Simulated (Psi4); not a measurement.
**Polarizability calculation, with input and output: PO**

The run: polarizability calculation of PO (Phosphorus monoxide), multiplicity 2, SMILES O=[P]. Method and program: BP86/aug-cc-pVDZ, UKS (Psi4 1.11).

The geometry comes from this level: PBE0-D4/def2-TZVP.

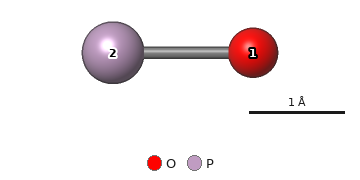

*The structure (ball-and-stick view, seen on its broad side; atoms are numbered from 1 in the order of the input).*

Bond lengths as drawn: O–P 1.47 Å.

### Input file (job.in)
```
memory 1600 mb

molecule molecule1 {
  0 2
  O      0.000000     0.000000    -0.009450
  P      0.000000     0.000000     1.464540
  symmetry c1
}

set {
  reference uks
  puream true
  scf_type pk
  dft_radial_points 99
  dft_spherical_points 590
  maxiter 100
}

energy_value = properties("bp86/aug-cc-pVDZ", properties=['dipole_polarizabilities'])
print_variables()
```

Machine: 1 thread of Intel Xeon @ 2.70GHz, 189 GiB of memory available, shared host.

Command:
```bash
psi4 job.in job.out -n 1
```

### Log
```
Psi4 1.11 release

   => Loading Basis Set <=

    Name: AUG-CC-PVDZ
    Role: ORBITAL
    Keyword: BASIS

         ---------------------------------------------------------
                                   SCF
                              UKS Reference
                        1 Threads,   1525 MiB Core
         ---------------------------------------------------------

  ==> Geometry <==

    Molecular point group: c1
    Full point group: C_inf_v

    Geometry (in Angstrom), charge = 0, multiplicity = 2:

       Center              X                  Y                   Z               Mass
    ------------   -----------------  -----------------  -----------------  -----------------
         O            0.000000000000     0.000000000000    -0.972031122345    15.994914619570
         P            0.000000000000     0.000000000000     0.501958877655    30.973761998420

  Running in c1 symmetry.

  Rotational constants: A = ************  B =      0.73560  C =      0.73560 [cm^-1]
  Rotational constants: A = ************  B =  22052.63887  C =  22052.63887 [MHz]
  Nuclear repulsion =   43.081204947387704

  Charge       = 0
  Multiplicity = 2
  Electrons    = 23
  Nalpha       = 12
  Nbeta        = 11

  ==> Algorithm <==

  SCF Algorithm Type is PK.
  DIIS enabled.
  MOM disabled.
  Fractional occupation disabled.
  Guess Type is SAD.
  Energy threshold   = 1.00e-06
  Density threshold  = 1.00e-06
  Integral threshold = 1.00e-12

  ==> Primary Basis <==

  Basis Set: AUG-CC-PVDZ
    Blend: AUG-CC-PVDZ
    Number of shells: 20
    Number of basis functions: 50
    Number of Cartesian functions: 54
    Spherical Harmonics?: true
    Max angular momentum: 2

  ==> DFT Potential <==

   => LibXC <=

    Version 7.1.2

   => Composite Functional: BP86 <=

    BP86 GGA Exchange-Correlation Functional

    Deriv               =              1
    GGA                 =           TRUE
    Meta                =          FALSE

    Exchange Hybrid     =          FALSE
    MP2 Hybrid          =          FALSE

   => Exchange Functionals <=

    1.0000     XC_GGA_X_B88

   => Correlation Functionals <=

    1.0000     XC_GGA_C_P86

   => LibXC Density Thresholds  <==

    XC_GGA_C_P86:  1.00E-15
    XC_GGA_X_B88:  1.00E-15

   => Molecular Quadrature <=

    Radial Scheme          =       TREUTLER
    Pruning Scheme         =           NONE
    Nuclear Scheme         =       TREUTLER

    Blocking Scheme        =         OCTREE
    BS radius alpha        =              1
    Pruning alpha          =              1
    Radial Points          =             99
    Spherical Points       =            590
    Total Points           =         114339
    Total Blocks           =            951
    Max Points             =            256
    Max Functions          =             50
    Weights Tolerance      =       1.00E-15

  ==> Integral Setup <==

  Using in-core PK algorithm.
   Calculation information:
      Number of atoms:                   2
      Number of AO shells:              20
      Number of primitives:             78
      Number of atomic orbitals:        54
      Number of basis functions:        50

      Integral cutoff                 1.00e-12
      Number of threads:                 1

  Performing in-core PK
  Using 1626900 doubles for integral storage.
  We computed 22155 shell quartets total.
  Whereas there are 22155 unique shell quartets.

  ==> DiskJK: Disk-Based J/K Matrices <==

    J tasked:                  Yes
    K tasked:                   No
    wK tasked:                  No
    Memory [MiB]:              982
    Schwarz Cutoff:          1E-12

  Cached 100.0% of DFT collocation blocks in 0.158 [GiB].

  Minimum eigenvalue in the overlap matrix is 2.7866460477E-03.
  Reciprocal condition number of the overlap matrix is 6.7951132768E-04.
    Using symmetric orthogonalization.

  ==> Pre-Iterations <==

  SCF Guess: Superposition of Atomic Densities via on-the-fly atomic UHF (no occupation information).

   -------------------------
    Irrep   Nso     Nmo
   -------------------------
     A         50      50
   -------------------------
    Total      50      50
   -------------------------

  ==> Iterations <==

                        Total Energy        Delta E     RMS |[F,P]|

   @UKS iter SAD:  -416.28514091649299   -4.16285e+02   0.00000e+00
   @UKS iter   1:  -416.30834790270592   -2.32070e-02   1.61352e-02 ADIIS/DIIS
   @UKS iter   2:  -411.83601128282243    4.47234e+00   4.88226e-02 ADIIS/DIIS
   @UKS iter   3:  -416.50581110225295   -4.66980e+00   9.15946e-03 ADIIS/DIIS
   @UKS iter   4:  -416.57818610895760   -7.23750e-02   1.87457e-03 ADIIS/DIIS
   @UKS iter   5:  -416.58244559849481   -4.25949e-03   6.17694e-04 ADIIS/DIIS
   @UKS iter   6:  -416.58280162943618   -3.56031e-04   1.11961e-04 ADIIS/DIIS
   @UKS iter   7:  -416.58281683533392   -1.52059e-05   1.87497e-05 DIIS
   @UKS iter   8:  -416.58281737675793   -5.41424e-07   3.10679e-06 DIIS
   @UKS iter   9:  -416.58281741236777   -3.56098e-08   6.61208e-07 DIIS
  Energy and wave function converged.

  ==> Post-Iterations <==

   Electrons on quadrature grid:
      Nalpha   =   11.9999999701 ; deviation = -2.992e-08
      Nbeta    =   10.9999999750 ; deviation = -2.503e-08
      Ntotal   =   22.9999999451 ; deviation = -5.494e-08

   @Spin Contamination Metric:   2.331783248E-03
   @S^2 Expected:                7.500000000E-01
   @S^2 Observed:                7.523317832E-01
   @S   Expected:                5.000000000E-01
   @S   Observed:                5.000000000E-01

    Orbital Energies [Eh]
    ---------------------

    Alpha Occupied:

       1A    -76.454268     2A    -18.839011     3A     -6.394061
       4A     -4.615266     5A     -4.609398     6A     -4.609141
       7A     -0.959460     8A     -0.513475     9A     -0.368248
      10A     -0.366265    11A     -0.356641    12A     -0.169256

    Alpha Virtual:

      13A     -0.164141    14A     -0.020889    15A      0.012366
      16A      0.041308    17A      0.045220    18A      0.083054
      19A      0.122027    20A      0.125941    21A      0.150999
      22A      0.158844    23A      0.159622    24A      0.234561
      25A      0.238602    26A      0.262377    27A      0.353468
      28A      0.468813    29A      0.471890    30A      0.489505
      31A      0.603293    32A      0.607062    33A      0.654062
      34A      0.654745    35A      0.665881    36A      0.782058
      37A      0.782867    38A      0.908394    39A      0.982914
      40A      0.984675    41A      1.161920    42A      1.195064
      43A      1.198536    44A      1.373422    45A      2.433279
      46A      3.079962    47A      3.080765    48A      3.145696
      49A      3.148249    50A      3.204325

    Beta Occupied:

       1A    -76.451839     2A    -18.833178     3A     -6.391383
       4A     -4.613683     5A     -4.607944     6A     -4.601511
       7A     -0.949413     8A     -0.493700     9A     -0.363280
      10A     -0.343650    11A     -0.339233

    Beta Virtual:

      12A     -0.153758    13A     -0.121443    14A     -0.014205
      15A      0.019319    16A      0.046435    17A      0.051441
      18A      0.086381    19A      0.146138    20A      0.147126
      21A      0.154145    22A      0.158968    23A      0.164279
      24A      0.242133    25A      0.257220    26A      0.264234
      27A      0.365494    28A      0.478473    29A      0.498871
      30A      0.499436    31A      0.632244    32A      0.632534
      33A      0.657305    34A      0.670879    35A      0.676621
      36A      0.789794    37A      0.789869    38A      0.921654
      39A      0.987096    40A      1.000010    41A      1.168103
      42A      1.197311    43A      1.216753    44A      1.381019
      45A      2.438294    46A      3.096256    47A      3.096965
      48A      3.147572    49A      3.164504    50A      3.214042

    Final Occupation by Irrep:
              A
    DOCC [    11 ]
    SOCC [     1 ]
    NA   [    12 ]
    NB   [    11 ]

  @UKS Final Energy:  -416.58281741236777

   => Energetics <=

    Nuclear Repulsion Energy =             43.0812049473877039
    One-Electron Energy =                -660.4488241484359605
    Two-Electron Energy =                 232.5828272781038208
    DFT Exchange-Correlation Energy =     -31.7980254894233880
    Empirical Dispersion Energy =           0.0000000000000000
    VV10 Nonlocal Energy =                  0.0000000000000000
    Total Energy =                       -416.5828174123677741

  UHF NO Occupations:
  HONO-2 :   10  A 1.9997485
  HONO-1 :   11  A 1.9991910
  HONO-0 :   12  A 1.0000000
  LUNO+0 :   13  A 0.0008090
  LUNO+1 :   14  A 0.0002515
  LUNO+2 :   15  A 0.0000651
  LUNO+3 :   16  A 0.0000309

Computation Completed

Properties will be evaluated at   0.000000,   0.000000,   0.000000 [a0]

Properties computed using the BP86 density matrix

 Multipole Moments:

 ------------------------------------------------------------------------------------
     Multipole            Electronic (a.u.)      Nuclear  (a.u.)        Total (a.u.)
 ------------------------------------------------------------------------------------

 L = 1.  Multiply by 2.5417464519 to convert [e a0] to [Debye]
 Dipole X            :         -0.0000000            0.0000000           -0.0000000
 Dipole Y            :         -0.0000000            0.0000000           -0.0000000
 Dipole Z            :          1.1255878           -0.4665088            0.6590790
 Magnitude           :                                                    0.6590790

 ------------------------------------------------------------------------------------

         ---------------------------------------------------------
                       CPSCF Linear Response Solver
         ---------------------------------------------------------

   ==> Requested Responses <==

    Dipole polarizabilities

   ==> Coupled-Perturbed UKS Solver <==

    Maxiter             =         100
    Convergence         =   1.000E-06
    Number of equations =           6
   -----------------------------------------------------
     Iter   Residual RMS      Max RMS  Remain  Time [s]
   -----------------------------------------------------
    Guess      3.588e+00    4.969e+00       3         1
        1      1.071e+00    1.775e+00       3         2
        2      1.919e-01    3.491e-01       3         3
        3      4.961e-02    7.095e-02       3         4
        4      8.985e-03    1.342e-02       3         5
        5      2.416e-03    3.484e-03       3         6
        6      5.529e-04    9.390e-04       3         8
        7      1.696e-04    3.966e-04       3         9
        8      4.136e-05    9.264e-05       3        10
        9      5.010e-06    8.509e-06       3        11
       10      5.902e-07    9.279e-07       0        12
   -----------------------------------------------------

    Solver has converged.

   ==> Response Properties <==

    => Dipole polarizabilities <=

              X          Y          Z
    ----- ---------- ---------- ----------
      X     22.02068   -0.94604   -0.00000
      Y     -0.94604   27.96231   -0.00000
      Z      0.00000    0.00000   31.47304

	total time  =         18 seconds =       0.30 minutes

  Variable Map:
  ----------------------------------------------------------------------------
  "CURRENT ENERGY"              =>    -416.582817412368
  "CURRENT REFERENCE ENERGY"    =>    -416.582817412368
  "DD SOLVATION ENERGY"         =>       0.000000000000
  "DFT FUNCTIONAL TOTAL ENERGY" =>    -416.582817412368
  "DFT TOTAL ENERGY"            =>    -416.582817412368
  "DFT VV10 ENERGY"             =>       0.000000000000
  "DFT XC ENERGY"               =>     -31.798025489423
  "DIPOLE POLARIZABILITY XX"    =>      22.020675487130
  "DIPOLE POLARIZABILITY XY"    =>      -0.946041970720
  "DIPOLE POLARIZABILITY XZ"    =>      -0.000000000000
  "DIPOLE POLARIZABILITY YX"    =>      -0.946042110389
  "DIPOLE POLARIZABILITY YY"    =>      27.962312905914
  "DIPOLE POLARIZABILITY YZ"    =>      -0.000000000000
  "DIPOLE POLARIZABILITY ZX"    =>       0.000000007763
  "DIPOLE POLARIZABILITY ZY"    =>       0.000000002747
  "DIPOLE POLARIZABILITY ZZ"    =>      31.473042615972
  "GRID ELECTRONS ALPHA"        =>      11.999999970083
  "GRID ELECTRONS BETA"         =>      10.999999974974
  "GRID ELECTRONS TOTAL"        =>      22.999999945057
  "NUCLEAR REPULSION ENERGY"    =>      43.081204947388
  "ONE-ELECTRON ENERGY"         =>    -660.448824148436
  "PCM POLARIZATION ENERGY"     =>       0.000000000000
  "PE ENERGY"                   =>       0.000000000000
  "SCF ITERATION ENERGY"        =>    -416.582817412368
  "SCF ITERATIONS"              =>       9.000000000000
  "SCF TOTAL ENERGY"            =>    -416.582817412368
  "TWO-ELECTRON ENERGY"         =>     232.582827278104
  "XC GRID RADIAL POINTS"       =>      99.000000000000
  "XC GRID SPHERICAL POINTS"    =>     590.000000000000
  "XC GRID TOTAL POINTS"        =>  114339.000000000000

  Array Variable Map:
  ----------------------------------------------------------------------------
  "BP86 DIPOLE"                 =>      -0.000000000000 ... 0.659079035586 1 by 3
  "SCF DIPOLE"                  =>      -0.000000000000 ... 0.659079035586 1 by 3
  "SCF TOTAL ENERGIES"          =>    -416.285140916493 ... -416.582817412368 1 by 10

    Psi4 run time: 0:00:18.36
```

### Results in brief

| quantity | value |
| --- | --- |
| outcome | converged |
| total energy | −416.582817 hartree |
| basis functions | 50 |
| ⟨S²⟩ | 0.752 |
| dipole moment | 1.68 D |
| wall time | 21 s |
| peak memory | 0.46 GiB |
